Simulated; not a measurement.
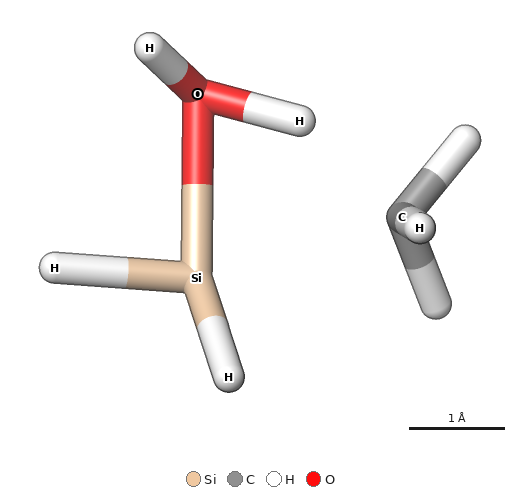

Figure 1. The starting structure (stick view, seen at a tilt).

CH$_{8}$OSi: molecular dynamics (part 1 of 3)

- system: CH$_{8}$OSi
- method: RKS BLYP/6-31G*

It belongs to a series of runs on one base structure; here: dynamics from the highest image of the converged band.

**Input**
```yaml
crystal:
  periodic: [false, false, false]
  atoms:
    - { symbol: Si, position_ang: [-0.269349, 0.020116, -0.055327] }
    - { symbol: C, position_ang: [-0.023286, 0.215665, 2.210311] }
    - { symbol: H, position_ang: [-0.617208, 0.661376, 3.03711] }
    - { symbol: H, position_ang: [0.388612, -0.740106, 2.569705] }
    - { symbol: H, position_ang: [0.811066, 0.919059, 2.05763] }
    - { symbol: H, position_ang: [1.027356, -0.734409, 0.068541] }
    - { symbol: H, position_ang: [-0.036919, 1.447762, -0.40763] }
    - { symbol: H, position_ang: [-0.826934, -0.66014, -1.290324] }
    - { symbol: O, position_ang: [-2.087041, 0.018247, 0.667279] }
    - { symbol: H, position_ang: [-2.54553, -0.847122, 0.554028] }
    - { symbol: H, position_ang: [-1.385271, 0.05155, 1.580979] }
basis:
  gaussian: { orbitals: "6-31G*" }
hamiltonian:
  xc: blyp
md:
  timestep: 0.5
  n_steps: 200
  ensemble: nve
  temperature: 300.0
  initial_velocities: maxwell_boltzmann
  seed: 6965
```

Command:
```bash
dft run input.yaml --threads 1 --pin off --max-ram 2048MiB --backend cpu --events-out ev --progress --plain --runs-dir out
```

**Output**
```
Engine: dft, aarch64-unknown-linux-gnu
Functional definition: BLYP
  parameter beta = 0.0042
  parameter a = 0.04918
  parameter b = 0.132
  parameter c = 0.2533
  parameter d = 0.349
  exchange = b88_x(beta = beta)
  correlation = lyp_c(a = a, b = b, c = c, d = d)
876 factors; their error is unknown
mean field evaluation 1: about -11078.4670 eV, gradient 6.6e1 eV
mean field evaluation 2: about -11058.1952 eV, gradient 1.1e2 eV
mean field evaluation 4: about -11087.3804 eV, gradient 1.1e1 eV
mean field evaluation 8: about -11087.5909 eV, gradient 1.8e-1 eV
mean field evaluation 16: about -11087.5909 eV, gradient 1.2e-5 eV
mean field -11087.59093666 eV, -407.4614514832 hartree, gradient 1.2e-5 eV, S^2 0.000000; 0 other end points of the search recorded, 0 dependent functions left out
the calculation of the forces begins
reference -11087.59122821 eV, -407.4614621973 hartree; 18, 18 occupied and 47, 47 virtual orbitals, 876 factors
md step     0: t =     0.00 fs  T =   300.0 K  F+E_penalty+E_count = -11087.59093666 eV  E_kin = 0.349002 eV  conserved = -11087.24193466 eV  (25 SCF iters)
these checks for a lower state are left out or cut short: starts, cluster_reference, orbital_swaps, neighbouring_geometries, increment
876 factors; their error is unknown
mean field -11087.58722288 eV, -407.4613150043 hartree, gradient 1.9e-5 eV, S^2 0.000000; 0 other end points of the search recorded, 0 dependent functions left out
the calculation of the forces begins
reference -11087.58751446 eV, -407.4613257197 hartree; 18, 18 occupied and 47, 47 virtual orbitals, 876 factors
md step     1: t =     0.50 fs  T =   296.8 K  F+E_penalty+E_count = -11087.58722288 eV  E_kin = 0.345319 eV  conserved = -11087.24190417 eV  (29 SCF iters)
[... from here on the SCF iterations and repeated set-up lines of each step are left out, up to the last step ...]
md step     2: t =     1.00 fs  T =   287.6 K  F+E_penalty+E_count = -11087.57634665 eV  E_kin = 0.334551 eV  conserved = -11087.24179536 eV  (29 SCF iters)
md step     3: t =     1.50 fs  T =   273.7 K  F+E_penalty+E_count = -11087.56005200 eV  E_kin = 0.318416 eV  conserved = -11087.24163550 eV  (28 SCF iters)
md step     4: t =     2.00 fs  T =   257.4 K  F+E_penalty+E_count = -11087.54086686 eV  E_kin = 0.299397 eV  conserved = -11087.24146991 eV  (29 SCF iters)
md step     5: t =     2.50 fs  T =   240.7 K  F+E_penalty+E_count = -11087.52139875 eV  E_kin = 0.280053 eV  conserved = -11087.24134604 eV  (29 SCF iters)
md step     6: t =     3.00 fs  T =   225.5 K  F+E_penalty+E_count = -11087.50359939 eV  E_kin = 0.262305 eV  conserved = -11087.24129485 eV  (29 SCF iters)
md step     7: t =     3.50 fs  T =   212.3 K  F+E_penalty+E_count = -11087.48828738 eV  E_kin = 0.246969 eV  conserved = -11087.24131793 eV  (29 SCF iters)
md step     8: t =     4.00 fs  T =   200.9 K  F+E_penalty+E_count = -11087.47511954 eV  E_kin = 0.233731 eV  conserved = -11087.24138884 eV  (29 SCF iters)
md step     9: t =     4.50 fs  T =   190.4 K  F+E_penalty+E_count = -11087.46299013 eV  E_kin = 0.221522 eV  conserved = -11087.24146775 eV  (29 SCF iters)
md step    10: t =     5.00 fs  T =   179.8 K  F+E_penalty+E_count = -11087.45064354 eV  E_kin = 0.209124 eV  conserved = -11087.24151929 eV  (29 SCF iters)
md step    11: t =     5.50 fs  T =   168.2 K  F+E_penalty+E_count = -11087.43722721 eV  E_kin = 0.195702 eV  conserved = -11087.24152506 eV  (30 SCF iters)
md step    12: t =     6.00 fs  T =   155.7 K  F+E_penalty+E_count = -11087.42258986 eV  E_kin = 0.181103 eV  conserved = -11087.24148690 eV  (30 SCF iters)
md step    13: t =     6.50 fs  T =   142.6 K  F+E_penalty+E_count = -11087.40727198 eV  E_kin = 0.165851 eV  conserved = -11087.24142132 eV  (30 SCF iters)
md step    14: t =     7.00 fs  T =   129.7 K  F+E_penalty+E_count = -11087.39225956 eV  E_kin = 0.150908 eV  conserved = -11087.24135133 eV  (29 SCF iters)
md step    15: t =     7.50 fs  T =   118.0 K  F+E_penalty+E_count = -11087.37862894 eV  E_kin = 0.137331 eV  conserved = -11087.24129771 eV  (30 SCF iters)
md step    16: t =     8.00 fs  T =   108.3 K  F+E_penalty+E_count = -11087.36721704 eV  E_kin = 0.125943 eV  conserved = -11087.24127377 eV  (29 SCF iters)
md step    17: t =     8.50 fs  T =   100.7 K  F+E_penalty+E_count = -11087.35841087 eV  E_kin = 0.117129 eV  conserved = -11087.24128179 eV  (26 SCF iters)
md step    18: t =     9.00 fs  T =    95.2 K  F+E_penalty+E_count = -11087.35210143 eV  E_kin = 0.110786 eV  conserved = -11087.24131493 eV  (29 SCF iters)
md step    19: t =     9.50 fs  T =    91.5 K  F+E_penalty+E_count = -11087.34778437 eV  E_kin = 0.106424 eV  conserved = -11087.24136061 eV  (28 SCF iters)
md step    20: t =    10.00 fs  T =    88.8 K  F+E_penalty+E_count = -11087.34475504 eV  E_kin = 0.103350 eV  conserved = -11087.24140459 eV  (28 SCF iters)
md step    21: t =    10.50 fs  T =    86.7 K  F+E_penalty+E_count = -11087.34233356 eV  E_kin = 0.100899 eV  conserved = -11087.24143451 eV  (28 SCF iters)
md step    22: t =    11.00 fs  T =    84.8 K  F+E_penalty+E_count = -11087.34006558 eV  E_kin = 0.098624 eV  conserved = -11087.24144124 eV  (29 SCF iters)
md step    23: t =    11.50 fs  T =    82.9 K  F+E_penalty+E_count = -11087.33786600 eV  E_kin = 0.096445 eV  conserved = -11087.24142141 eV  (28 SCF iters)
md step    24: t =    12.00 fs  T =    81.4 K  F+E_penalty+E_count = -11087.33607435 eV  E_kin = 0.094697 eV  conserved = -11087.24137736 eV  (28 SCF iters)
md step    25: t =    12.50 fs  T =    80.9 K  F+E_penalty+E_count = -11087.33540143 eV  E_kin = 0.094080 eV  conserved = -11087.24132107 eV  (28 SCF iters)
md step    26: t =    13.00 fs  T =    82.1 K  F+E_penalty+E_count = -11087.33673693 eV  E_kin = 0.095465 eV  conserved = -11087.24127229 eV  (28 SCF iters)
md step    27: t =    13.50 fs  T =    85.6 K  F+E_penalty+E_count = -11087.34083566 eV  E_kin = 0.099582 eV  conserved = -11087.24125396 eV  (29 SCF iters)
md step    28: t =    14.00 fs  T =    91.7 K  F+E_penalty+E_count = -11087.34796113 eV  E_kin = 0.106678 eV  conserved = -11087.24128325 eV  (29 SCF iters)
md step    29: t =    14.50 fs  T =    99.9 K  F+E_penalty+E_count = -11087.35763046 eV  E_kin = 0.116270 eV  conserved = -11087.24136070 eV  (28 SCF iters)
md step    30: t =    15.00 fs  T =   109.3 K  F+E_penalty+E_count = -11087.36860998 eV  E_kin = 0.127142 eV  conserved = -11087.24146763 eV  (30 SCF iters)
md step    31: t =    15.50 fs  T =   118.3 K  F+E_penalty+E_count = -11087.37920634 eV  E_kin = 0.137634 eV  conserved = -11087.24157190 eV  (30 SCF iters)
md step    32: t =    16.00 fs  T =   125.6 K  F+E_penalty+E_count = -11087.38775679 eV  E_kin = 0.146114 eV  conserved = -11087.24164261 eV  (30 SCF iters)
md step    33: t =    16.50 fs  T =   130.2 K  F+E_penalty+E_count = -11087.39311288 eV  E_kin = 0.151452 eV  conserved = -11087.24166091 eV  (29 SCF iters)
md step    34: t =    17.00 fs  T =   131.8 K  F+E_penalty+E_count = -11087.39493743 eV  E_kin = 0.153312 eV  conserved = -11087.24162579 eV  (29 SCF iters)
md step    35: t =    17.50 fs  T =   130.8 K  F+E_penalty+E_count = -11087.39373427 eV  E_kin = 0.152184 eV  conserved = -11087.24155016 eV  (29 SCF iters)
md step    36: t =    18.00 fs  T =   128.3 K  F+E_penalty+E_count = -11087.39065747 eV  E_kin = 0.149203 eV  conserved = -11087.24145412 eV  (26 SCF iters)
md step    37: t =    18.50 fs  T =   125.4 K  F+E_penalty+E_count = -11087.38720416 eV  E_kin = 0.145846 eV  conserved = -11087.24135775 eV  (29 SCF iters)
md step    38: t =    19.00 fs  T =   123.5 K  F+E_penalty+E_count = -11087.38489459 eV  E_kin = 0.143616 eV  conserved = -11087.24127811 eV  (29 SCF iters)
md step    39: t =    19.50 fs  T =   123.6 K  F+E_penalty+E_count = -11087.38499701 eV  E_kin = 0.143769 eV  conserved = -11087.24122768 eV  (30 SCF iters)
md step    40: t =    20.00 fs  T =   126.5 K  F+E_penalty+E_count = -11087.38832171 eV  E_kin = 0.147107 eV  conserved = -11087.24121444 eV  (30 SCF iters)
md step    41: t =    20.50 fs  T =   132.2 K  F+E_penalty+E_count = -11087.39508943 eV  E_kin = 0.153848 eV  conserved = -11087.24124114 eV  (29 SCF iters)
md step    42: t =    21.00 fs  T =   140.6 K  F+E_penalty+E_count = -11087.40488414 eV  E_kin = 0.163579 eV  conserved = -11087.24130507 eV  (29 SCF iters)
md step    43: t =    21.50 fs  T =   150.7 K  F+E_penalty+E_count = -11087.41670272 eV  E_kin = 0.175307 eV  conserved = -11087.24139617 eV  (29 SCF iters)
md step    44: t =    22.00 fs  T =   161.3 K  F+E_penalty+E_count = -11087.42911820 eV  E_kin = 0.187621 eV  conserved = -11087.24149760 eV  (29 SCF iters)
md step    45: t =    22.50 fs  T =   171.0 K  F+E_penalty+E_count = -11087.44055354 eV  E_kin = 0.198967 eV  conserved = -11087.24158691 eV  (29 SCF iters)
md step    46: t =    23.00 fs  T =   178.8 K  F+E_penalty+E_count = -11087.44963775 eV  E_kin = 0.207997 eV  conserved = -11087.24164043 eV  (30 SCF iters)
md step    47: t =    23.50 fs  T =   183.9 K  F+E_penalty+E_count = -11087.45557358 eV  E_kin = 0.213933 eV  conserved = -11087.24164018 eV  (29 SCF iters)
md step    48: t =    24.00 fs  T =   186.4 K  F+E_penalty+E_count = -11087.45840882 eV  E_kin = 0.216827 eV  conserved = -11087.24158174 eV  (30 SCF iters)
md step    49: t =    24.50 fs  T =   187.1 K  F+E_penalty+E_count = -11087.45909211 eV  E_kin = 0.217613 eV  conserved = -11087.24147960 eV  (28 SCF iters)
md step    50: t =    25.00 fs  T =   187.3 K  F+E_penalty+E_count = -11087.45923712 eV  E_kin = 0.217872 eV  conserved = -11087.24136554 eV  (29 SCF iters)
md step    51: t =    25.50 fs  T =   188.6 K  F+E_penalty+E_count = -11087.46062776 eV  E_kin = 0.219350 eV  conserved = -11087.24127788 eV  (29 SCF iters)
md step    52: t =    26.00 fs  T =   192.0 K  F+E_penalty+E_count = -11087.46463065 eV  E_kin = 0.223385 eV  conserved = -11087.24124550 eV  (28 SCF iters)
md step    53: t =    26.50 fs  T =   198.1 K  F+E_penalty+E_count = -11087.47175573 eV  E_kin = 0.230481 eV  conserved = -11087.24127517 eV  (28 SCF iters)
md step    54: t =    27.00 fs  T =   206.5 K  F+E_penalty+E_count = -11087.48155385 eV  E_kin = 0.240204 eV  conserved = -11087.24135011 eV  (27 SCF iters)
md step    55: t =    27.50 fs  T =   216.1 K  F+E_penalty+E_count = -11087.49287454 eV  E_kin = 0.251436 eV  conserved = -11087.24143898 eV  (28 SCF iters)
md step    56: t =    28.00 fs  T =   225.9 K  F+E_penalty+E_count = -11087.50434242 eV  E_kin = 0.262831 eV  conserved = -11087.24151146 eV  (29 SCF iters)
md step    57: t =    28.50 fs  T =   234.9 K  F+E_penalty+E_count = -11087.51483107 eV  E_kin = 0.273283 eV  conserved = -11087.24154794 eV  (29 SCF iters)
md step    58: t =    29.00 fs  T =   242.6 K  F+E_penalty+E_count = -11087.52377122 eV  E_kin = 0.282227 eV  conserved = -11087.24154453 eV  (28 SCF iters)
md step    59: t =    29.50 fs  T =   249.0 K  F+E_penalty+E_count = -11087.53122660 eV  E_kin = 0.289718 eV  conserved = -11087.24150862 eV  (28 SCF iters)
md step    60: t =    30.00 fs  T =   254.7 K  F+E_penalty+E_count = -11087.53777750 eV  E_kin = 0.296322 eV  conserved = -11087.24145520 eV  (29 SCF iters)
md step    61: t =    30.50 fs  T =   260.4 K  F+E_penalty+E_count = -11087.54428582 eV  E_kin = 0.302885 eV  conserved = -11087.24140089 eV  (28 SCF iters)
md step    62: t =    31.00 fs  T =   266.7 K  F+E_penalty+E_count = -11087.55162890 eV  E_kin = 0.310269 eV  conserved = -11087.24135990 eV  (28 SCF iters)
md step    63: t =    31.50 fs  T =   274.3 K  F+E_penalty+E_count = -11087.56046917 eV  E_kin = 0.319128 eV  conserved = -11087.24134145 eV  (29 SCF iters)
md step    64: t =    32.00 fs  T =   283.5 K  F+E_penalty+E_count = -11087.57110514 eV  E_kin = 0.329757 eV  conserved = -11087.24134834 eV  (29 SCF iters)
md step    65: t =    32.50 fs  T =   294.0 K  F+E_penalty+E_count = -11087.58342818 eV  E_kin = 0.342052 eV  conserved = -11087.24137618 eV  (29 SCF iters)
md step    66: t =    33.00 fs  T =   305.7 K  F+E_penalty+E_count = -11087.59699228 eV  E_kin = 0.355578 eV  conserved = -11087.24141475 eV  (28 SCF iters)
md step    67: t =    33.50 fs  T =   317.8 K  F+E_penalty+E_count = -11087.61118108 eV  E_kin = 0.369732 eV  conserved = -11087.24144950 eV  (28 SCF iters)
md step    68: t =    34.00 fs  T =   330.1 K  F+E_penalty+E_count = -11087.62543883 eV  E_kin = 0.383974 eV  conserved = -11087.24146521 eV  (28 SCF iters)
md step    69: t =    34.50 fs  T =   342.2 K  F+E_penalty+E_count = -11087.63950796 eV  E_kin = 0.398057 eV  conserved = -11087.24145087 eV  (28 SCF iters)
md step    70: t =    35.00 fs  T =   354.3 K  F+E_penalty+E_count = -11087.65359810 eV  E_kin = 0.412194 eV  conserved = -11087.24140449 eV  (28 SCF iters)
md step    71: t =    35.50 fs  T =   367.1 K  F+E_penalty+E_count = -11087.66840964 eV  E_kin = 0.427073 eV  conserved = -11087.24133703 eV  (28 SCF iters)
md step    72: t =    36.00 fs  T =   381.4 K  F+E_penalty+E_count = -11087.68495923 eV  E_kin = 0.443687 eV  conserved = -11087.24127179 eV  (28 SCF iters)
md step    73: t =    36.50 fs  T =   398.0 K  F+E_penalty+E_count = -11087.70422069 eV  E_kin = 0.462983 eV  conserved = -11087.24123778 eV  (28 SCF iters)
md step    74: t =    37.00 fs  T =   417.3 K  F+E_penalty+E_count = -11087.72668841 eV  E_kin = 0.485431 eV  conserved = -11087.24125785 eV  (26 SCF iters)
md step    75: t =    37.50 fs  T =   439.0 K  F+E_penalty+E_count = -11087.75204335 eV  E_kin = 0.510707 eV  conserved = -11087.24133629 eV  (28 SCF iters)
md step    76: t =    38.00 fs  T =   462.2 K  F+E_penalty+E_count = -11087.77909884 eV  E_kin = 0.537644 eV  conserved = -11087.24145435 eV  (28 SCF iters)
md step    77: t =    38.50 fs  T =   485.3 K  F+E_penalty+E_count = -11087.80608839 eV  E_kin = 0.564511 eV  conserved = -11087.24157751 eV  (28 SCF iters)
md step    78: t =    39.00 fs  T =   506.7 K  F+E_penalty+E_count = -11087.83119139 eV  E_kin = 0.589522 eV  conserved = -11087.24166962 eV  (28 SCF iters)
md step    79: t =    39.50 fs  T =   525.5 K  F+E_penalty+E_count = -11087.85308169 eV  E_kin = 0.611375 eV  conserved = -11087.24170647 eV  (29 SCF iters)
md step    80: t =    40.00 fs  T =   541.2 K  F+E_penalty+E_count = -11087.87129285 eV  E_kin = 0.629610 eV  conserved = -11087.24168300 eV  (29 SCF iters)
md step    81: t =    40.50 fs  T =   554.2 K  F+E_penalty+E_count = -11087.88629742 eV  E_kin = 0.644687 eV  conserved = -11087.24161072 eV  (30 SCF iters)
md step    82: t =    41.00 fs  T =   565.5 K  F+E_penalty+E_count = -11087.89932693 eV  E_kin = 0.657815 eV  conserved = -11087.24151150 eV  (30 SCF iters)
md step    83: t =    41.50 fs  T =   576.5 K  F+E_penalty+E_count = -11087.91203026 eV  E_kin = 0.670621 eV  conserved = -11087.24140975 eV  (29 SCF iters)
md step    84: t =    42.00 fs  T =   588.6 K  F+E_penalty+E_count = -11087.92608593 eV  E_kin = 0.684759 eV  conserved = -11087.24132698 eV  (29 SCF iters)
md step    85: t =    42.50 fs  T =   603.1 K  F+E_penalty+E_count = -11087.94285726 eV  E_kin = 0.701578 eV  conserved = -11087.24127879 eV  (29 SCF iters)
md step    86: t =    43.00 fs  T =   620.5 K  F+E_penalty+E_count = -11087.96314361 eV  E_kin = 0.721870 eV  conserved = -11087.24127353 eV  (29 SCF iters)
md step    87: t =    43.50 fs  T =   641.0 K  F+E_penalty+E_count = -11087.98705097 eV  E_kin = 0.745739 eV  conserved = -11087.24131170 eV  (29 SCF iters)
md step    88: t =    44.00 fs  T =   664.1 K  F+E_penalty+E_count = -11088.01398620 eV  E_kin = 0.772600 eV  conserved = -11087.24138655 eV  (29 SCF iters)
md step    89: t =    44.50 fs  T =   688.8 K  F+E_penalty+E_count = -11088.04276768 eV  E_kin = 0.801283 eV  conserved = -11087.24148495 eV  (29 SCF iters)
md step    90: t =    45.00 fs  T =   713.7 K  F+E_penalty+E_count = -11088.07184376 eV  E_kin = 0.830257 eV  conserved = -11087.24158726 eV  (29 SCF iters)
md step    91: t =    45.50 fs  T =   737.5 K  F+E_penalty+E_count = -11088.09961030 eV  E_kin = 0.857941 eV  conserved = -11087.24166959 eV  (29 SCF iters)
md step    92: t =    46.00 fs  T =   759.1 K  F+E_penalty+E_count = -11088.12479613 eV  E_kin = 0.883089 eV  conserved = -11087.24170715 eV  (26 SCF iters)
md step    93: t =    46.50 fs  T =   778.1 K  F+E_penalty+E_count = -11088.14684945 eV  E_kin = 0.905167 eV  conserved = -11087.24168269 eV  (29 SCF iters)
md step    94: t =    47.00 fs  T =   794.8 K  F+E_penalty+E_count = -11088.16620049 eV  E_kin = 0.924606 eV  conserved = -11087.24159490 eV  (29 SCF iters)
md step    95: t =    47.50 fs  T =   810.4 K  F+E_penalty+E_count = -11088.18426165 eV  E_kin = 0.942796 eV  conserved = -11087.24146599 eV  (29 SCF iters)
md step    96: t =    48.00 fs  T =   826.7 K  F+E_penalty+E_count = -11088.20307471 eV  E_kin = 0.961737 eV  conserved = -11087.24133744 eV  (28 SCF iters)
md step    97: t =    48.50 fs  T =   845.3 K  F+E_penalty+E_count = -11088.22466907 eV  E_kin = 0.983415 eV  conserved = -11087.24125448 eV  (28 SCF iters)
md step    98: t =    49.00 fs  T =   867.4 K  F+E_penalty+E_count = -11088.25036569 eV  E_kin = 1.009119 eV  conserved = -11087.24124639 eV  (27 SCF iters)
md step    99: t =    49.50 fs  T =   893.1 K  F+E_penalty+E_count = -11088.28033268 eV  E_kin = 1.039021 eV  conserved = -11087.24131167 eV  (28 SCF iters)
md step   100: t =    50.00 fs  T =   921.6 K  F+E_penalty+E_count = -11088.31360276 eV  E_kin = 1.072182 eV  conserved = -11087.24142077 eV  (27 SCF iters)
md step   101: t =    50.50 fs  T =   951.6 K  F+E_penalty+E_count = -11088.34852084 eV  E_kin = 1.106989 eV  conserved = -11087.24153186 eV  (28 SCF iters)
md step   102: t =    51.00 fs  T =   981.5 K  F+E_penalty+E_count = -11088.38338621 eV  E_kin = 1.141776 eV  conserved = -11087.24160996 eV  (28 SCF iters)
md step   103: t =    51.50 fs  T =  1010.3 K  F+E_penalty+E_count = -11088.41700012 eV  E_kin = 1.175362 eV  conserved = -11087.24163812 eV  (28 SCF iters)
md step   104: t =    52.00 fs  T =  1037.8 K  F+E_penalty+E_count = -11088.44893675 eV  E_kin = 1.207317 eV  conserved = -11087.24161990 eV  (28 SCF iters)
md step   105: t =    52.50 fs  T =  1064.1 K  F+E_penalty+E_count = -11088.47950415 eV  E_kin = 1.237932 eV  conserved = -11087.24157223 eV  (28 SCF iters)
md step   106: t =    53.00 fs  T =  1089.9 K  F+E_penalty+E_count = -11088.50948293 eV  E_kin = 1.267965 eV  conserved = -11087.24151814 eV  (27 SCF iters)
md step   107: t =    53.50 fs  T =  1116.0 K  F+E_penalty+E_count = -11088.53976385 eV  E_kin = 1.298285 eV  conserved = -11087.24147903 eV  (26 SCF iters)
```

Cost: the BLYP/6-31G* dynamics run behind this (11 atoms in its input) took 5.8 min of wall time on one thread of Arm Neoverse V2, with a peak memory of 0.12 GiB. The host was shared, so the time is rough. The program was a development build.
